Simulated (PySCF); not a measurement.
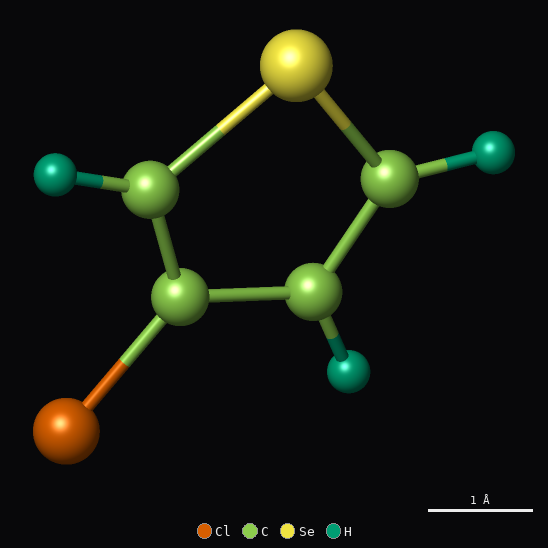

A ball-and-stick model of a molecule.

The computed structure is the end point of a PBE0-D3(BJ)/def2-SVP optimisation. No frequency run is at hand to confirm it as a minimum.

### Give the formula.

C4H3ClSe, 9 atoms: 4 carbon, 3 hydrogen, 1 chlorine and 1 selenium.

### Describe its rings.

Independent rings (smallest set): 1 of 5 members, 1 of them aromatic.

### Give a SMILES string for it.

Clc1cc[se]c1

### Name functional groups in it.

Among them: C–Cl bond.

### Count the bonded pairs by element.

3 C–C, 3 C–H, 2 C–Se, 1 C–Cl.

Timing: the PBE0-D3(BJ)/def2-SVP geometry optimisation behind this (9 atoms in its input) took 26 s of wall time on one thread (processor not recorded).
